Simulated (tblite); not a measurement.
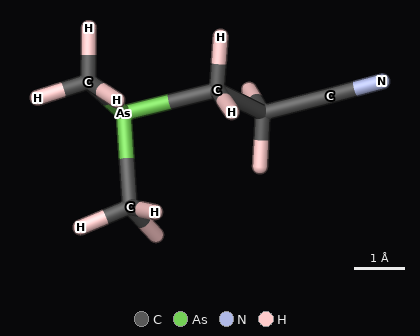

Figure 1. The structure as given in the input (stick view, seen at a tilt).

**Molecular dynamics, with input and output: C5H10AsN**

The run: molecular dynamics of C5H10AsN, SMILES C[As](C)CCC#N. Method and program: GFN2-xTB Langevin dynamics, gas phase (tblite 0.8.0).

**Input**
```
{"job": {"kind": "md", "xc": "GFN2-xTB", "basis": "xTB", "temperature": 600, "steps": 2000, "every": 50}, "charge": 0, "multiplicity": 1}
C      1.078361     1.582478     0.692568
As     0.979278     0.355601    -0.852905
C      2.228250    -0.994458    -0.140553
C     -0.679568    -0.594446    -0.290263
C     -1.933014     0.232775    -0.591087
C     -3.114358    -0.474826    -0.171924
N     -4.027490    -1.066468     0.180439
H      2.058517     2.056663     0.721747
H      0.924251     1.041878     1.625481
H      0.331266     2.371124     0.613073
H      1.968661    -1.262681     0.882462
H      3.245275    -0.604242    -0.152282
H      2.205498    -1.892805    -0.755721
H     -0.738535    -1.547248    -0.823606
H     -0.630714    -0.818849     0.778782
H     -2.005704     0.436781    -1.665223
H     -1.896973     1.190754    -0.060899
```

The first line tells a small driver script what to run in tblite; the rest is the geometry in Å.

Launched with:
```bash
OMP_NUM_THREADS=1 python <driver script> task.json out
```

**What the program printed**
```
t/fs     T/K      E/eV
    0.0   518.0   -572.45988
   25.0   353.5   -571.77579
   50.0   365.7   -571.31243
   75.0   597.3   -571.58593
  100.0   541.3   -571.42860
  125.0   748.6   -571.72445
  150.0   587.5   -571.03334
  175.0   609.0   -571.29990
  200.0   501.1   -571.25520
  225.0   610.6   -571.43089
  250.0   497.2   -571.24666
  275.0   535.5   -571.22573
  300.0   667.3   -570.97804
  325.0   611.4   -570.85714
  350.0   654.5   -571.14705
  375.0   648.4   -570.83287
  400.0   846.3   -571.03535
  425.0   890.7   -570.84247
  450.0   454.8   -570.32408
  475.0   702.8   -570.86548
  500.0   854.4   -570.78745
  525.0   828.5   -571.10476
  550.0   787.9   -571.08837
  575.0   657.0   -570.83191
  600.0   608.6   -570.94732
  625.0   571.0   -571.31281
  650.0   571.6   -571.30145
  675.0   537.2   -571.28945
  700.0   532.2   -571.30019
  725.0   655.6   -571.34924
  750.0   834.0   -571.27043
  775.0   768.8   -571.07917
  800.0   668.8   -570.98846
  825.0   736.7   -571.25066
  850.0   718.5   -571.14535
  875.0   577.2   -571.16922
  900.0   651.5   -571.64304
  925.0   585.8   -571.54219
  950.0   571.9   -571.62102
  975.0   571.9   -571.38034
 1000.0   415.6   -571.10300
```

**Trajectory as extended XYZ (Å, eV, eV/Å), 13 of the 41 frames kept, from step=0 to step=40**
```
17
Properties=species:S:1:pos:R:3:forces:R:3 step=0 time_fs=0.0 energy=-572.45988 temperature=518.0
C     1.0784    1.5825    0.6926    0.0007  -0.0014  -0.0032
As    0.9793    0.3556   -0.8529    0.0083   0.0033  -0.0027
C     2.2282   -0.9945   -0.1406   -0.0050   0.0026  -0.0017
C    -0.6796   -0.5944   -0.2903   -0.0083   0.0008   0.0003
C    -1.9330    0.2328   -0.5911   -0.0034   0.0006  -0.0009
C    -3.1144   -0.4748   -0.1719    0.0017  -0.0026   0.0042
N    -4.0275   -1.0665    0.1804    0.0000  -0.0024   0.0001
H     2.0585    2.0567    0.7217    0.0012  -0.0003   0.0022
H     0.9243    1.0419    1.6255   -0.0018   0.0031   0.0010
H     0.3313    2.3711    0.6131    0.0039   0.0060   0.0013
H     1.9687   -1.2627    0.8825   -0.0030  -0.0007  -0.0031
H     3.2453   -0.6042   -0.1523   -0.0050  -0.0022   0.0011
H     2.2055   -1.8928   -0.7557    0.0001   0.0006   0.0029
H    -0.7385   -1.5472   -0.8236    0.0013  -0.0007  -0.0050
H    -0.6307   -0.8188    0.7788    0.0026  -0.0035   0.0043
H    -2.0057    0.4368   -1.6652    0.0039  -0.0015  -0.0012
H    -1.8970    1.1908   -0.0609    0.0030  -0.0018   0.0001
17
Properties=species:S:1:pos:R:3:forces:R:3 step=3 time_fs=75.0 energy=-571.58593 temperature=597.3
C     1.1641    1.7129    0.7184    1.0819  -1.2455   0.0750
As    0.8596    0.3867   -0.7630   -1.4974   1.0221  -0.6852
C     1.8502   -0.9680    0.1071    1.0215  -0.6442   0.3392
C    -0.9649   -0.5118   -0.3222    0.6390   0.3122   0.8967
C    -2.3181    0.2005   -0.4480    2.7705   2.9391  -0.5436
C    -3.3451   -0.6714   -0.1508   -1.3306  -0.9185   0.2829
N    -4.1482   -1.4642    0.0317   -0.2284  -0.1640   0.1682
H     2.3260    1.7684    0.6996   -1.8733   0.4942   0.1591
H     0.8536    1.3194    1.7275    0.1771   0.5759  -1.0250
H     0.6658    2.6211    0.4098    0.2712   0.3301   0.5002
H     1.1161   -1.7070    0.4348    0.6246   0.0718   0.7088
H     2.4791   -0.4226    0.8260   -0.6207  -0.7545   0.5239
H     2.6031   -1.4923   -0.4702   -0.1055  -0.1941  -0.6104
H    -0.9386   -1.3920   -0.9328   -0.1153  -0.5781  -0.5317
H    -0.8991   -0.8576    0.7165    0.1846   0.0073   0.0637
H    -2.3760    0.5980   -1.4728   -0.3776  -0.2001  -0.0328
H    -2.2240    1.1402    0.1896   -0.6213  -1.0537  -0.2892
17
Properties=species:S:1:pos:R:3:forces:R:3 step=7 time_fs=175.0 energy=-571.29990 temperature=609.0
C     1.0107    1.6275    0.9108   -1.4282   0.8276  -1.9450
As    0.7688    0.2038   -0.5572    0.4367  -0.4150   1.0216
C     1.9306   -1.2301    0.3373    1.3004   1.6834  -1.9084
C    -0.9437   -0.4261    0.2101   -0.3109  -1.0931   0.4098
C    -2.1466    0.2970   -0.3459   -2.3716   1.4184  -0.0247
C    -3.3584   -0.5234   -0.1630   -1.7096  -1.4195   0.6381
N    -4.2910   -1.1910    0.0731    2.6097   1.8629  -0.7600
H     1.0966    2.6462    0.3109   -0.2836  -1.7655   1.6864
H     1.8749    1.4025    1.4511    1.5264   0.0182   0.4779
H     0.1869    1.5636    1.6618    0.3654   0.5438  -0.9415
H     2.2096   -2.1065   -0.1974   -0.3456  -0.6711  -1.3668
H     1.4788   -1.6356    1.1745   -0.4978   0.0902   2.1005
H     2.9368   -0.7390    0.3916   -0.8810  -0.1609   0.9432
H    -1.1609   -1.5160    0.0540    0.6501   0.6084  -0.0877
H    -0.8885   -0.3003    1.3139   -0.1295  -0.0691  -0.5730
H    -2.1163    0.5516   -1.4875    0.2426  -0.1920   1.9204
H    -2.4319    1.2407    0.3215    0.8266  -1.2667  -1.5910
17
Properties=species:S:1:pos:R:3:forces:R:3 step=10 time_fs=250.0 energy=-571.24666 temperature=497.2
C     1.1458    1.7259    0.8514    2.7243  -1.3435   0.2465
As    0.7364    0.3215   -0.5540   -0.6390   1.3773   0.7289
C     1.9107   -0.9795    0.1962    1.5343  -2.3443   0.0223
C    -0.9290   -0.5571    0.2404   -0.2990   0.3599  -2.0038
C    -2.1519    0.3806    0.3337   -1.8565  -1.3527   1.4613
C    -3.4507   -0.3298    0.1253    1.6718   0.7706  -0.0497
N    -4.4745   -0.7515   -0.1385   -0.4992  -0.4281   0.0359
H     0.4146    2.3553    1.2271   -1.5953   0.8373   0.4204
H     2.0150    2.3586    0.6169   -0.4090   0.1851  -0.9973
H     1.6685    1.2053    1.6874   -1.0485  -0.1788  -0.0505
H     1.2292   -1.9277    0.2184    1.7575   1.0027  -0.4366
H     2.2859   -0.8960    1.2512   -0.4874   0.3479  -0.9051
H     2.9040   -1.0916   -0.4646   -2.1546  -0.2397   1.2085
H    -1.1771   -1.2990   -0.5758    0.1083   0.5116   0.4514
H    -0.6581   -1.1941    1.0599   -0.2870   0.2906   0.9044
H    -2.2307    1.1520   -0.4018    0.6624   0.5132  -0.7418
H    -2.3597    0.8765    1.3134    0.8170  -0.3090  -0.2949
17
Properties=species:S:1:pos:R:3:forces:R:3 step=13 time_fs=325.0 energy=-570.85714 temperature=611.4
C     1.0634    1.7237    0.9134    1.4455   1.1064   2.6439
As    0.7218    0.4187   -0.4515   -0.8856   1.5785  -2.3049
C     2.0424   -0.8863   -0.0043   -1.5950  -1.4637  -0.3157
C    -0.9705   -0.4969    0.0317   -0.8985   0.4518   1.0145
C    -2.1350    0.4786    0.6098   -0.7913  -1.9797   0.3754
C    -3.5120   -0.1439    0.4650    2.0167   0.7712  -0.7802
N    -4.4744   -0.4323   -0.0885   -0.0197  -0.2721   0.7505
H     0.6007    2.7411    0.9059   -0.1601  -0.9944  -0.3676
H     2.1704    1.9787    0.7171   -1.2157  -0.4337   0.4632
H     0.9965    1.3836    2.0503    0.1660   0.3361  -2.0380
H     1.5126   -1.8447   -0.2812    0.7135   0.4474   0.9919
H     2.4112   -0.7674    0.9824    0.0565  -0.5159   0.9672
H     2.8529   -0.8644   -0.6676    1.2467   0.3382  -0.9782
H    -1.2207   -1.3081   -0.7238   -0.1923   1.3174   0.7408
H    -0.6570   -0.9911    0.9478   -0.1521  -0.7034   0.1117
H    -2.4051    1.4404    0.1689    0.9592   0.0674  -0.4704
H    -1.8066    0.6496    1.6688   -0.6937  -0.0514  -0.8042
17
Properties=species:S:1:pos:R:3:forces:R:3 step=17 time_fs=425.0 energy=-570.84247 temperature=890.7
C     0.6864    1.7812    1.3681    1.2826  -1.1840   0.4587
As    0.7359    0.5616   -0.2856   -0.1091   0.9864   0.3662
C     1.8777   -1.0229    0.3576   -0.6329   2.8082  -0.8324
C    -1.1471    0.0432   -0.0918   -0.6051   1.0392   2.5204
C    -2.1646    0.9895    0.7133    1.4195   1.3203  -1.8426
C    -3.3990    0.3563    0.3776   -0.4325   0.4292   0.0845
N    -4.3180   -0.1492   -0.0847    0.0650   0.0064   0.3341
H     0.1169    2.6581    1.4459   -1.2452   1.0113  -0.8921
H     1.6747    2.1596    1.5886    0.8199  -0.0721  -0.4198
H     0.4635    1.2602    2.2889   -0.2874  -0.8103   0.1382
H     1.9415   -1.6533   -0.4730    0.3105  -0.8634  -1.3562
H     1.6776   -1.6123    1.1855   -0.4911  -0.5103   1.7179
H     2.7586   -0.3898    0.4278    0.5703  -0.6378   0.3540
H    -1.6908   -0.4967   -0.7959   -0.4079  -0.2726  -2.1088
H    -1.1340   -0.6519    0.6948    0.8083  -1.8960   1.1347
H    -2.1212    2.0613    0.2967   -0.3695  -1.2803   0.4770
H    -1.8105    1.0265    1.7465   -0.6953  -0.0740  -0.1337
17
Properties=species:S:1:pos:R:3:forces:R:3 step=20 time_fs=500.0 energy=-570.78745 temperature=854.4
C     0.8572    1.7102    1.5556   -1.5642   0.9797   2.9295
As    0.6951    0.8067   -0.0957   -0.7391  -1.0911  -0.5693
C     1.6051   -0.7735    0.5811   -0.7572  -0.7328   0.9216
C    -1.1434   -0.0528    0.0902    0.4484  -3.6682  -1.7891
C    -2.3200    0.8295    0.2569    0.4632   0.3762   2.2363
C    -3.6321    0.2893    0.1214   -6.7112  -0.5594  -3.4663
N    -4.7612    0.0799   -0.2939    6.8432   0.8992   2.9339
H     0.3151    2.6980    1.4837    1.0974  -0.4483   0.0150
H     1.9103    1.7883    1.8802   -0.5849   0.4197  -0.2918
H     0.2881    1.2642    2.4782    0.9523   0.1127  -1.5286
H     1.7092   -1.6005   -0.0923    0.4269  -0.1080  -0.6764
H     1.0067   -1.2157    1.3972   -0.0502   0.3554  -0.0839
H     2.5258   -0.5012    1.0549    0.7548   0.0791  -0.1685
H    -1.2782   -0.4256   -0.9930    0.3739   0.0507   0.8948
H    -1.2667   -1.0336    0.6402    0.7363   0.9908   0.1200
H    -1.9610    1.4478   -0.5021   -1.0973   2.2278  -1.4165
H    -2.1788    1.3303    1.2315   -0.5924   0.1163  -0.0606
17
Properties=species:S:1:pos:R:3:forces:R:3 step=23 time_fs=575.0 energy=-570.83191 temperature=657.0
C     0.2929    1.8415    1.8906   -2.4312   1.0640  -0.7343
As    0.7283    0.8952    0.2176   -1.3041   1.7873  -1.3227
C     1.6309   -0.6699    0.7319    1.6740  -1.8759   2.4599
C    -1.2702    0.2042   -0.1670    1.4542   2.7964  -1.2464
C    -2.3071    1.4359   -0.2759    0.5396  -2.1820  -1.0310
C    -3.4223    0.5160   -0.5448    1.1522   1.8682   0.3906
N    -4.1000   -0.3602   -0.7964   -1.0623  -0.7069  -0.2032
H    -0.8139    2.2933    1.7919    2.0471  -1.1824   0.4609
H     0.8543    2.7501    1.8746    0.7442   0.5369   0.1985
H     0.4252    1.3578    2.8367   -0.0824  -0.4147   0.2603
H     1.2057   -1.3766    0.0334    0.1344  -0.7623   0.2149
H     1.4739   -0.9968    1.8561   -0.0911   0.3675  -2.0392
H     2.7838   -0.7369    0.6289   -1.7478   0.5574  -0.1397
H    -1.3931   -0.4809   -0.9939    0.3719  -0.0056  -0.2042
H    -1.4650   -0.2439    0.7316   -0.7344  -1.4724   2.0896
H    -2.1354    2.1399   -1.1673   -0.1313  -0.8826   1.5428
H    -2.2935    1.8370    0.7417   -0.5329   0.5073  -0.6970
17
Properties=species:S:1:pos:R:3:forces:R:3 step=27 time_fs=675.0 energy=-571.28945 temperature=537.2
C    -0.1782    1.3797    2.3293   -0.4415   1.4591   0.8907
As    0.6557    0.8929    0.6103   -1.6723  -0.4907   0.1597
C     0.8266   -0.9724    1.2689   -0.2358   0.1806   0.4465
C    -1.1782    0.2949   -0.0437   -0.5209   1.7126   0.0806
C    -2.2866    1.2331   -0.6740    0.0069  -2.2050  -1.5448
C    -3.3833    0.2086   -0.6619    0.5396   2.2913  -0.6460
N    -4.3065   -0.4576   -0.7443    0.0265  -0.4646   0.2008
H    -0.9089    2.2745    2.3624    0.9312  -1.4087  -0.3500
H     0.6745    1.7217    2.9171   -0.0437  -0.0068   0.4267
H    -0.6238    0.5045    2.8515    0.2031   0.6909  -0.4689
H    -0.1630   -1.4621    1.4710    0.8398   0.6966   0.3160
H     1.4905   -0.9475    2.1755   -0.4991  -0.5723  -1.1027
H     1.1721   -1.4989    0.4006    0.9589  -0.6434   0.0608
H    -1.0926   -0.6221   -0.5855    0.1137  -0.3444  -0.7862
H    -1.5985    0.0344    0.9184   -0.2819  -0.1870   0.2201
H    -2.1054    1.5342   -1.8080   -0.1979  -0.5088   2.2034
H    -2.5770    2.0968   -0.0730    0.2734  -0.1993  -0.1064
17
Properties=species:S:1:pos:R:3:forces:R:3 step=30 time_fs=750.0 energy=-571.27043 temperature=834.0
C    -0.0031    1.5803    2.4296   -1.1961  -2.1526   0.9876
As    0.4575    0.7263    0.6932   -0.1163   1.0080  -0.1406
C     1.0574   -1.0114    1.2006    0.7195  -0.4301  -2.6166
C    -1.1823   -0.1371    0.1073   -2.1300  -0.3768  -0.0600
C    -2.2086    0.9176   -0.3818   -2.5146   0.1253  -1.7107
C    -3.7293    0.5842   -0.4687    2.6990   0.4248   0.4266
N    -4.8453    0.4246   -0.6566    0.2244  -0.0787   0.1822
H     0.6485    2.3842    2.5245    1.5167   1.1832   0.4819
H     0.1597    0.8020    3.2778   -0.3206   1.3869  -1.1900
H    -0.9896    2.0611    2.5449    0.0853  -0.6963  -0.2449
H     0.3854   -1.5693    1.7696   -1.1831  -0.8009   0.8036
H     1.9982   -1.0472    1.6680    1.2994  -0.0617   0.3755
H     1.1304   -1.4746    0.1280    0.2015   0.1674   1.8444
H    -0.9392   -0.8220   -0.7195    0.0496   0.4102  -0.1536
H    -1.6399   -0.8766    0.8328    0.3066   1.1104  -0.1364
H    -2.0698    1.1129   -1.4992    0.3220  -0.1699   1.0716
H    -2.1426    1.9396    0.0811    0.0368  -1.0493   0.0794
17
Properties=species:S:1:pos:R:3:forces:R:3 step=33 time_fs=825.0 energy=-571.25066 temperature=736.7
C    -0.0966    1.6740    2.4303   -1.2059  -0.8244   1.7269
As    0.2664    0.6545    0.7763    0.6292   0.2436  -0.2988
C     1.5854   -0.6541    1.6115   -1.8517   1.8556   2.9154
C    -1.6753   -0.0446    0.4685    2.5306  -0.2600  -0.7048
C    -2.2204    1.0457   -0.4361   -0.8717  -1.0050   0.3265
C    -3.6308    0.8475   -0.5157   -4.8945  -0.0242  -1.6626
N    -4.7917    0.7630   -0.7278    4.2297   0.1168   1.0874
H     0.0769    1.1238    3.4105    0.2153   0.1328  -1.1875
H    -1.1872    1.9412    2.5731    1.1029   0.2028  -0.6619
H     0.5529    2.5357    2.4729   -0.1409   0.3572  -0.0904
H     0.9789   -1.1220    2.4443    0.8192  -0.5303  -1.2716
H     2.3497   -0.1075    2.2019   -0.4704   0.4651  -0.3079
H     2.1758   -1.1677    0.9462    0.3904  -1.8476  -1.3622
H    -1.7602   -1.0662    0.1144    0.1237   0.0095  -0.6634
H    -2.0587   -0.0829    1.4287   -1.2489   0.3763   1.8093
H    -1.8028    1.0752   -1.4372    0.2353  -0.2671  -0.1685
H    -2.0929    2.0032    0.0096    0.4078   0.9991   0.5140
17
Properties=species:S:1:pos:R:3:forces:R:3 step=37 time_fs=925.0 energy=-571.54219 temperature=585.8
C    -0.2382    2.1509    2.3813    2.1471   0.4703  -2.9580
As    0.1499    0.9866    0.7601   -0.4258   0.6440   1.0419
C     0.8178   -0.4667    1.8353    0.4819  -2.4351   0.6219
C    -1.7260    0.3636    0.7383    0.1999   0.2626  -0.5988
C    -2.4784    1.0280   -0.3944   -2.5428   1.4316   1.3906
C    -3.9474    0.7081   -0.4908    0.3395  -0.3080   0.8091
N    -5.0649    0.4282   -0.3853    1.7027   0.4715  -0.3930
H    -0.8428    1.7032    3.0711   -0.9302  -1.1319   1.8076
H    -0.7057    3.0018    1.9684   -0.7769   1.1842  -0.2327
H     0.7541    2.4741    2.6521    0.1239   0.0010   0.9000
H     0.3222   -0.8523    2.7830    0.3555   1.3625  -0.6818
H     1.9245   -0.3178    2.0449   -1.2576  -0.4573  -0.3022
H     0.6284   -1.3997    1.2198    0.9350   0.7739   0.1429
H    -1.7247   -0.6829    0.5927   -0.1326  -1.3025  -0.0207
H    -2.1104    0.6070    1.7106   -0.6172  -0.0581   0.2701
H    -2.0062    0.9466   -1.3140    0.7868  -0.8108  -1.8461
H    -2.4121    2.1201   -0.1997   -0.3892  -0.0980   0.0491
17
Properties=species:S:1:pos:R:3:forces:R:3 step=40 time_fs=1000.0 energy=-571.10300 temperature=415.6
C    -0.1878    2.4669    1.9045   -0.2630   2.9615   1.2079
As    0.1264    1.0615    0.7118   -0.0078  -2.9089  -0.3516
C     0.5874   -0.4865    1.9577    1.1443  -0.3719  -1.3380
C    -1.6830    0.1458    0.4568    0.7513  -0.7890  -2.2228
C    -2.6659    1.0432   -0.3326    2.4970   2.2439  -0.4741
C    -3.8614    0.4243   -0.0437   -4.0096  -0.5500   0.1894
N    -4.9033    0.0182    0.2613    1.4906   0.2263  -0.3731
H    -0.1165    2.3265    3.0243   -0.4413  -0.0996  -1.2602
H    -1.1592    2.9704    1.5880    0.8789  -0.5192   0.8120
H     0.5899    3.2870    1.6807   -0.8273  -1.0008   0.2796
H    -0.2539   -1.0275    2.3846    0.0389   0.9582   0.9466
H     1.5153   -0.2701    2.5468   -1.2570  -0.2778  -0.0263
H     0.8772   -1.2911    1.2505    0.4881   0.3802  -0.0886
H    -1.4957   -0.8083   -0.2470   -0.1284   1.7280   1.3911
H    -2.1942   -0.2473    1.3267    0.2645   0.1892   0.4282
H    -2.3802    1.1446   -1.4514   -0.5557  -0.2742   1.6411
H    -2.6709    2.1504    0.1126   -0.0636  -1.8957  -0.7613
```

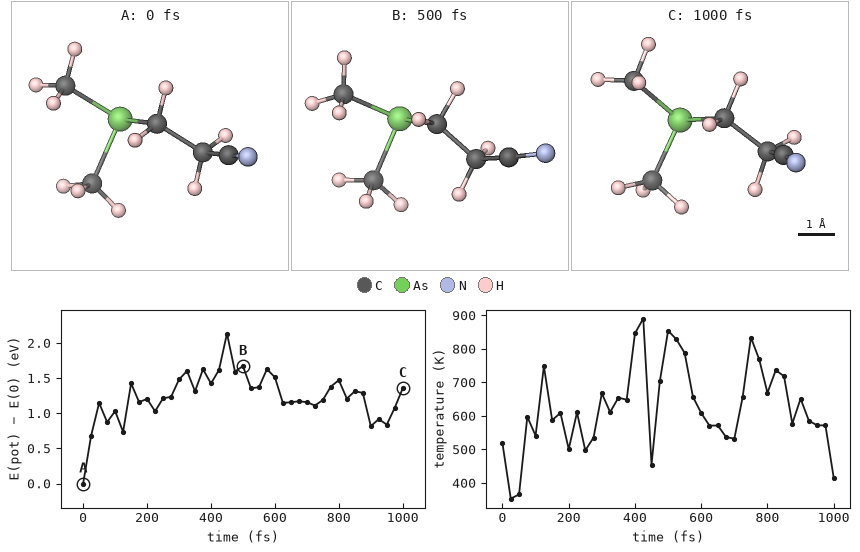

Figure 2. Frames of the molecular dynamics (ball-and-stick, seen at a tilt) above the curves, on which the letters mark them. The trajectory kept here has 41 frames over 1000 fs. The temperature starts at 518 K, ranges from 354 to 891 K and averages 653 K over the second half. The potential energy ends 1.357 eV above its first value. After an unweighted best fit of the last frame on the first, the root-mean-square displacement is 0.67 Å, and H9 has moved furthest (1.62 Å).

**Summary**

| quantity | value |
| --- | --- |
| outcome | finished |
| mean temperature over the second half | 653 K |
| trajectory | 41 frames kept, 1000 fs |
| hardware | 1 CPU thread, shared host |
| wall time | 44 s |
| peak memory | 0.18 GiB |

Hardware: one thread of Intel Xeon at 2.5 GHz. The machine was shared with other jobs.
